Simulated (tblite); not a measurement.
**Run report: C5H6N2Si, geometry relaxation (part 1 of 3)**

C5H6N2Si, SMILES C#Cc1cncn1[SiH3], computed with GFN2-xTB geometry optimisation, gas phase (tblite 0.8.0).

It belongs to a series of runs on one base structure; here: constitutional isomer.

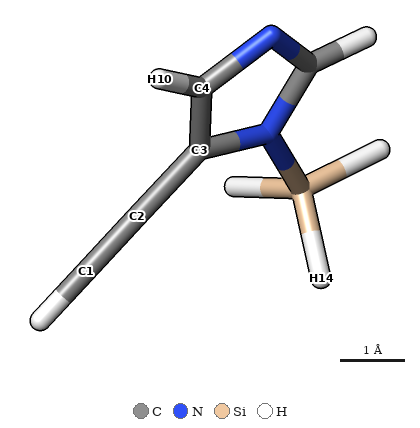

*The structure as given in the input (stick view, seen at a tilt; atoms are numbered from 1 in the order of the input).*

Bond lengths as drawn: C–C 1.19 to 1.43 Å, C–H 1.07 to 1.09 Å, C–N 1.32 to 1.38 Å, H–Si 1.48 to 1.49 Å and N–Si 1.74 Å.

**Key numbers**

- outcome: converged
- total energy: −579.7467 eV
- hardware: 1 CPU thread, shared host
- peak memory: 0.18 GiB

**The input**
```
{"job": {"kind": "relax", "xc": "GFN2-xTB", "basis": "xTB"}, "charge": 0, "multiplicity": 1}
C     -0.222300     2.957800     0.024900
C      0.183500     1.841700    -0.033400
C      0.697300     0.504100    -0.079300
C      1.999300     0.115600    -0.245400
N      2.102200    -1.264100    -0.241800
C      0.866400    -1.702800    -0.107100
N     -0.010900    -0.664900    -0.004300
Si    -1.730100    -0.873600     0.206400
H     -0.593300     3.956500     0.070200
H      2.872600     0.734000    -0.335400
H      0.585300    -2.750200    -0.073000
H     -2.481300    -0.265200    -0.929000
H     -2.078900    -2.326300     0.251600
H     -2.190400    -0.263100     1.473500
```

The first line tells a small driver script what to run in tblite; the rest is the geometry in Å.

Run as:
```bash
OMP_NUM_THREADS=1 python <driver script> task.json out
```

**What the program printed**
```
step      E/eV     max force
  0    -579.54697    2.532
  1    -579.52679    5.379
  2    -579.66731    0.871
  3    -579.68984    0.641
  4    -579.70488    0.379
  5    -579.71748    0.225
  6    -579.72202    0.197
  7    -579.72644    0.144
  8    -579.72816    0.137
  9    -579.73049    0.149
 10    -579.73297    0.129
 11    -579.73521    0.093
 12    -579.73641    0.073
 13    -579.73699    0.061
 14    -579.73736    0.048
 15    -579.73768    0.043
 16    -579.73795    0.040
 17    -579.73824    0.063
 18    -579.73865    0.079
 19    -579.73915    0.068
 20    -579.73965    0.055
 21    -579.74007    0.058
 22    -579.74053    0.068
 23    -579.74119    0.076
 24    -579.74212    0.076
 25    -579.74315    0.083
 26    -579.74399    0.075
 27    -579.74457    0.055
 28    -579.74499    0.045
 29    -579.74533    0.048
 30    -579.74560    0.048
 31    -579.74587    0.044
 32    -579.74613    0.045
 33    -579.74632    0.033
 34    -579.74641    0.028
 35    -579.74645    0.026
 36    -579.74650    0.026
 37    -579.74657    0.028
 38    -579.74666    0.026
 39    -579.74671    0.014
 40    -579.74673    0.007
```

**Trajectory as extended XYZ (Å, eV, eV/Å), 41 frames, from step=0 to step=40**
```
14
Properties=species:S:1:pos:R:3:forces:R:3 step=0 energy=-579.54697
C    -0.2223    2.9578    0.0249   -0.6920   1.7430   0.0890
C     0.1835    1.8417   -0.0334    0.5840  -2.4640  -0.0170
C     0.6973    0.5041   -0.0793    0.3270   0.7720  -0.1910
C     1.9993    0.1156   -0.2454    0.5500  -0.8820   0.1120
N     2.1022   -1.2641   -0.2418   -0.8850   0.6230  -0.0300
C     0.8664   -1.7028   -0.1071    1.2950   0.7360  -0.0840
N    -0.0109   -0.6649   -0.0043   -1.3630  -0.6390   0.1800
Si   -1.7301   -0.8736    0.2064   -1.2280  -0.1240   0.0020
H    -0.5933    3.9565    0.0702    0.2580  -0.5800  -0.0420
H     2.8726    0.7340   -0.3354   -0.0240  -0.0960  -0.0200
H     0.5853   -2.7502   -0.0730    0.0500   0.5760  -0.0020
H    -2.4813   -0.2652   -0.9290    0.4220  -0.1200   0.3050
H    -2.0789   -2.3263    0.2516    0.4120   0.5000  -0.0540
H    -2.1904   -0.2631    1.4735    0.2930  -0.0460  -0.2500
14
Properties=species:S:1:pos:R:3:forces:R:3 step=1 energy=-579.52679
C    -0.2322    2.9827    0.0262    1.7840  -5.0690  -0.2470
C     0.1918    1.8065   -0.0337   -1.8100   4.3560   0.2870
C     0.7020    0.5151   -0.0820    0.2740  -1.0740  -0.1370
C     2.0072    0.1030   -0.2438    0.0500   0.1180   0.1150
N     2.0895   -1.2552   -0.2422    0.5860   0.2220  -0.1490
C     0.8849   -1.6923   -0.1083   -0.6320   0.0200   0.1120
N    -0.0304   -0.6741   -0.0017   -0.1710   0.0470   0.0340
Si   -1.7477   -0.8753    0.2064   -0.8910  -0.0810   0.0330
H    -0.5896    3.9482    0.0696   -0.2110   0.6470   0.0160
H     2.8722    0.7327   -0.3357    0.0280  -0.1400  -0.0200
H     0.5860   -2.7420   -0.0731    0.2020   0.6870  -0.0190
H    -2.4752   -0.2669   -0.9247    0.2700  -0.0360   0.1400
H    -2.0730   -2.3191    0.2509    0.3170   0.2940  -0.0440
H    -2.1863   -0.2638    1.4699    0.2040   0.0080  -0.1220
14
Properties=species:S:1:pos:R:3:forces:R:3 step=2 energy=-579.66731
C    -0.2235    2.9568    0.0249   -0.0420  -0.0270  -0.0010
C     0.1824    1.8238   -0.0318   -0.0450  -0.3340   0.0480
C     0.7056    0.5117   -0.0839   -0.1710  -0.5320  -0.0620
C     2.0104    0.0993   -0.2424   -0.1840   0.5220   0.1060
N     2.0890   -1.2504   -0.2434    0.6900  -0.1340  -0.1350
C     0.8872   -1.6883   -0.1080   -0.8610  -0.0320   0.1250
N    -0.0386   -0.6771   -0.0006    0.1940   0.2790  -0.0140
Si   -1.7602   -0.8765    0.2067   -0.5720  -0.0390   0.0460
H    -0.5897    3.9497    0.0695    0.1580  -0.3730  -0.0260
H     2.8723    0.7312   -0.3359    0.0650  -0.1170  -0.0210
H     0.5877   -2.7343   -0.0732    0.1980   0.5620  -0.0180
H    -2.4712   -0.2677   -0.9221    0.1670   0.0270   0.0220
H    -2.0687   -2.3145    0.2503    0.2560   0.1480  -0.0380
H    -2.1833   -0.2640    1.4678    0.1470   0.0490  -0.0310
14
Properties=species:S:1:pos:R:3:forces:R:3 step=3 energy=-579.68984
C    -0.2231    2.9532    0.0247   -0.0640   0.0320   0.0020
C     0.1806    1.8210   -0.0308    0.0300  -0.5710   0.0310
C     0.7036    0.5036   -0.0851   -0.2160   0.0370  -0.0290
C     2.0082    0.1063   -0.2407    0.0320  -0.1040   0.0530
N     2.0988   -1.2517   -0.2455   -0.4160  -0.0080   0.0100
C     0.8752   -1.6882   -0.1061    0.3770   0.5180  -0.0270
N    -0.0370   -0.6734   -0.0006   -0.2200  -0.0050   0.0290
Si   -1.7701   -0.8773    0.2074   -0.2180   0.0320   0.0270
H    -0.5874    3.9444    0.0691    0.1310  -0.2950  -0.0210
H     2.8733    0.7293   -0.3363    0.0870  -0.0190  -0.0200
H     0.5907   -2.7251   -0.0735    0.0390   0.1950   0.0000
H    -2.4682   -0.2675   -0.9215    0.1080   0.0650  -0.0490
H    -2.0644   -2.3118    0.2496    0.2180   0.0480  -0.0330
H    -2.1808   -0.2633    1.4670    0.1130   0.0760   0.0280
14
Properties=species:S:1:pos:R:3:forces:R:3 step=4 energy=-579.70488
C    -0.2224    2.9479    0.0245   -0.0290  -0.0680  -0.0020
C     0.1787    1.8141   -0.0296   -0.0250  -0.3770   0.0280
C     0.7004    0.5003   -0.0864   -0.0980   0.0870  -0.0100
C     2.0085    0.1068   -0.2390   -0.0400  -0.0650   0.0250
N     2.0967   -1.2513   -0.2465   -0.2210   0.1100   0.0130
C     0.8763   -1.6799   -0.1057    0.1210   0.1730  -0.0110
N    -0.0414   -0.6728    0.0001   -0.2360   0.0020   0.0260
Si   -1.7801   -0.8774    0.2081    0.0490   0.0740   0.0210
H    -0.5845    3.9381    0.0686    0.1060  -0.2360  -0.0170
H     2.8749    0.7279   -0.3367    0.0610  -0.0070  -0.0130
H     0.5929   -2.7168   -0.0737    0.0250   0.1560   0.0010
H    -2.4646   -0.2666   -0.9213    0.0400   0.1050  -0.1230
H    -2.0585   -2.3089    0.2488    0.1740  -0.0550  -0.0270
H    -2.1775   -0.2620    1.4666    0.0720   0.1020   0.0890
14
Properties=species:S:1:pos:R:3:forces:R:3 step=5 energy=-579.71748
C    -0.2212    2.9370    0.0240    0.0050  -0.1610  -0.0050
C     0.1745    1.8008   -0.0274   -0.1170  -0.0140   0.0230
C     0.6959    0.4972   -0.0883   -0.0190  -0.0220   0.0290
C     2.0071    0.1073   -0.2362   -0.0470   0.1100  -0.0250
N     2.0934   -1.2472   -0.2478   -0.0970   0.0770   0.0340
C     0.8756   -1.6697   -0.1049   -0.1100  -0.0120  -0.0010
N    -0.0519   -0.6715    0.0014    0.0630   0.0190  -0.0160
Si   -1.7909   -0.8758    0.2094    0.2010   0.1010   0.0080
H    -0.5788    3.9256    0.0677    0.0590  -0.1300  -0.0080
H     2.8780    0.7259   -0.3376   -0.0330  -0.0190   0.0030
H     0.5965   -2.7022   -0.0738   -0.0350  -0.0610   0.0070
H    -2.4593   -0.2631   -0.9240   -0.0190   0.1260  -0.1610
H    -2.0475   -2.3068    0.2471    0.1220  -0.1320  -0.0200
H    -2.1719   -0.2580    1.4683    0.0260   0.1190   0.1330
14
Properties=species:S:1:pos:R:3:forces:R:3 step=6 energy=-579.72202
C    -0.2210    2.9313    0.0238   -0.0100  -0.1140  -0.0020
C     0.1713    1.7950   -0.0263   -0.1170   0.0150   0.0170
C     0.6934    0.4953   -0.0885    0.0430   0.0180   0.0310
C     2.0059    0.1098   -0.2357   -0.0600   0.0550  -0.0320
N     2.0903   -1.2451   -0.2477   -0.0020   0.0990   0.0280
C     0.8736   -1.6655   -0.1047   -0.1250  -0.1520  -0.0010
N    -0.0538   -0.6704    0.0015    0.0370   0.0120  -0.0130
Si   -1.7918   -0.8736    0.2100    0.1570   0.0830  -0.0080
H    -0.5757    3.9187    0.0672    0.0270  -0.0520  -0.0040
H     2.8786    0.7248   -0.3378   -0.0390   0.0040   0.0050
H     0.5972   -2.6981   -0.0738   -0.0500  -0.0900   0.0090
H    -2.4577   -0.2598   -0.9277   -0.0020   0.1010  -0.1130
H    -2.0415   -2.3082    0.2462    0.1160  -0.0830  -0.0180
H    -2.1694   -0.2546    1.4711    0.0260   0.1020   0.1020
14
Properties=species:S:1:pos:R:3:forces:R:3 step=7 energy=-579.72644
C    -0.2216    2.9241    0.0236   -0.0390  -0.0180   0.0030
C     0.1658    1.7877   -0.0248   -0.1010   0.0320   0.0110
C     0.6915    0.4942   -0.0880    0.0270  -0.0010   0.0280
C     2.0032    0.1129   -0.2357   -0.0050   0.0150  -0.0310
N     2.0864   -1.2409   -0.2469    0.0370  -0.0060   0.0160
C     0.8700   -1.6640   -0.1045   -0.0360  -0.1240  -0.0070
N    -0.0554   -0.6691    0.0015    0.0420  -0.0190  -0.0100
Si   -1.7898   -0.8695    0.2105    0.0080   0.0450  -0.0140
H    -0.5718    3.9103    0.0666   -0.0160   0.0420   0.0020
H     2.8785    0.7239   -0.3380   -0.0510   0.0220   0.0060
H     0.5967   -2.6961   -0.0735   -0.0640  -0.1290   0.0090
H    -2.4557   -0.2542   -0.9337    0.0400   0.0520  -0.0180
H    -2.0324   -2.3111    0.2448    0.1160   0.0270  -0.0170
H    -2.1661   -0.2488    1.4761    0.0390   0.0620   0.0220
14
Properties=species:S:1:pos:R:3:forces:R:3 step=8 energy=-579.72816
C    -0.2227    2.9221    0.0236   -0.0540   0.0340   0.0060
C     0.1624    1.7856   -0.0241   -0.0750  -0.0020   0.0080
C     0.6911    0.4941   -0.0871    0.0100  -0.0110   0.0170
C     2.0023    0.1142   -0.2364   -0.0080  -0.0440  -0.0140
N     2.0851   -1.2399   -0.2462    0.0430  -0.0410   0.0030
C     0.8686   -1.6655   -0.1047    0.0150  -0.0870  -0.0070
N    -0.0547   -0.6690    0.0012    0.0090  -0.0400  -0.0020
Si   -1.7881   -0.8672    0.2103   -0.0500   0.0290  -0.0080
H    -0.5709    3.9083    0.0664   -0.0290   0.0650   0.0030
H     2.8775    0.7241   -0.3379   -0.0300   0.0360   0.0030
H     0.5952   -2.6985   -0.0732   -0.0510  -0.0880   0.0070
H    -2.4546   -0.2512   -0.9362    0.0580   0.0320   0.0200
H    -2.0274   -2.3119    0.2441    0.1140   0.0750  -0.0160
H    -2.1645   -0.2457    1.4783    0.0480   0.0410  -0.0200
14
Properties=species:S:1:pos:R:3:forces:R:3 step=9 energy=-579.73049
C    -0.2253    2.9199    0.0238   -0.0600   0.0670   0.0080
C     0.1562    1.7826   -0.0231   -0.0350  -0.0280   0.0050
C     0.6907    0.4936   -0.0857   -0.0460  -0.0300   0.0020
C     2.0008    0.1148   -0.2376    0.0180  -0.0790   0.0090
N     2.0841   -1.2394   -0.2452    0.0220  -0.0970  -0.0140
C     0.8674   -1.6690   -0.1051    0.0660  -0.0120  -0.0030
N    -0.0539   -0.6700    0.0008   -0.0210  -0.0680   0.0070
Si   -1.7870   -0.8634    0.2101   -0.0790   0.0130   0.0040
H    -0.5702    3.9070    0.0663   -0.0420   0.0750   0.0030
H     2.8755    0.7253   -0.3378   -0.0230   0.0330   0.0000
H     0.5921   -2.7033   -0.0727   -0.0210  -0.0190   0.0030
H    -2.4518   -0.2465   -0.9393    0.0670   0.0160   0.0520
H    -2.0182   -2.3113    0.2427    0.0990   0.1100  -0.0140
H    -2.1612   -0.2406    1.4808    0.0530   0.0190  -0.0630
14
Properties=species:S:1:pos:R:3:forces:R:3 step=10 energy=-579.73297
C    -0.2293    2.9180    0.0240   -0.0560   0.0740   0.0080
C     0.1481    1.7791   -0.0217    0.0070  -0.0360   0.0020
C     0.6893    0.4922   -0.0841   -0.0590  -0.0560  -0.0180
C     1.9997    0.1142   -0.2387   -0.0120  -0.1060   0.0370
N     2.0836   -1.2407   -0.2445   -0.0010  -0.1060  -0.0290
C     0.8667   -1.6734   -0.1055    0.0840   0.0480   0.0040
N    -0.0534   -0.6726    0.0005   -0.0360  -0.0770   0.0150
Si   -1.7872   -0.8588    0.2099   -0.0520   0.0030   0.0130
H    -0.5702    3.9068    0.0661   -0.0470   0.0580   0.0030
H     2.8727    0.7270   -0.3376   -0.0130   0.0220  -0.0030
H     0.5883   -2.7087   -0.0721    0.0140   0.0480  -0.0020
H    -2.4472   -0.2407   -0.9418    0.0590   0.0110   0.0630
H    -2.0056   -2.3085    0.2408    0.0660   0.1100  -0.0090
H    -2.1562   -0.2342    1.4825    0.0460   0.0070  -0.0840
14
Properties=species:S:1:pos:R:3:forces:R:3 step=11 energy=-579.73521
C    -0.2341    2.9163    0.0244   -0.0360   0.0310   0.0070
C     0.1397    1.7755   -0.0202    0.0440  -0.0220  -0.0020
C     0.6873    0.4893   -0.0830   -0.0780  -0.0370  -0.0270
C     1.9980    0.1118   -0.2390    0.0030  -0.0720   0.0450
N     2.0835   -1.2434   -0.2444   -0.0190  -0.0800  -0.0340
C     0.8667   -1.6774   -0.1058    0.0550   0.0530   0.0110
N    -0.0538   -0.6764    0.0006   -0.0270  -0.0590   0.0180
Si   -1.7884   -0.8540    0.2099    0.0130   0.0000   0.0130
H    -0.5710    3.9074    0.0660   -0.0460   0.0230   0.0020
H     2.8695    0.7289   -0.3375   -0.0370  -0.0160   0.0000
H     0.5848   -2.7128   -0.0715    0.0410   0.0830  -0.0060
H    -2.4413   -0.2345   -0.9433    0.0360   0.0180   0.0510
H    -1.9913   -2.3037    0.2387    0.0210   0.0700  -0.0030
H    -2.1502   -0.2276    1.4827    0.0290   0.0090  -0.0760
14
Properties=species:S:1:pos:R:3:forces:R:3 step=12 energy=-579.73641
C    -0.2372    2.9154    0.0248   -0.0220  -0.0010   0.0050
C     0.1358    1.7737   -0.0194    0.0480   0.0050  -0.0040
C     0.6849    0.4870   -0.0829   -0.0200  -0.0340  -0.0250
C     1.9972    0.1095   -0.2383   -0.0460  -0.0410   0.0400
N     2.0837   -1.2462   -0.2450   -0.0180  -0.0200  -0.0250
C     0.8672   -1.6790   -0.1056    0.0170   0.0350   0.0110
N    -0.0545   -0.6795    0.0009   -0.0010  -0.0210   0.0140
Si   -1.7892   -0.8515    0.2101    0.0540   0.0030   0.0030
H    -0.5724    3.9083    0.0660   -0.0370  -0.0170   0.0020
H     2.8670    0.7295   -0.3374   -0.0370  -0.0290   0.0010
H     0.5838   -2.7133   -0.0713    0.0420   0.0520  -0.0070
H    -2.4374   -0.2308   -0.9430    0.0160   0.0280   0.0290
H    -1.9832   -2.2997    0.2375   -0.0090   0.0190   0.0010
H    -2.1464   -0.2238    1.4814    0.0130   0.0210  -0.0460
14
Properties=species:S:1:pos:R:3:forces:R:3 step=13 energy=-579.73699
C    -0.2387    2.9151    0.0250   -0.0100  -0.0320   0.0040
C     0.1353    1.7733   -0.0192    0.0430   0.0120  -0.0050
C     0.6837    0.4854   -0.0834   -0.0160   0.0100  -0.0100
C     1.9960    0.1077   -0.2372   -0.0070   0.0040   0.0160
N     2.0838   -1.2477   -0.2458   -0.0050   0.0090  -0.0120
C     0.8677   -1.6790   -0.1053   -0.0130  -0.0070   0.0070
N    -0.0549   -0.6811    0.0014    0.0110   0.0040   0.0090
Si   -1.7888   -0.8506    0.2103    0.0550   0.0040  -0.0060
H    -0.5737    3.9084    0.0661   -0.0320  -0.0310   0.0020
H     2.8653    0.7291   -0.3374   -0.0470  -0.0390   0.0040
H     0.5844   -2.7123   -0.0714    0.0310   0.0120  -0.0050
H    -2.4356   -0.2290   -0.9421    0.0070   0.0340   0.0150
H    -1.9804   -2.2975    0.2371   -0.0210  -0.0110   0.0030
H    -2.1447   -0.2221    1.4797    0.0040   0.0310  -0.0200
```

Cost: the GFN2-xTB geometry optimisation behind this (14 atoms in its input) took 0.44 s on one thread of Arm Neoverse N1. The machine was shared with other jobs, which can slow a run.
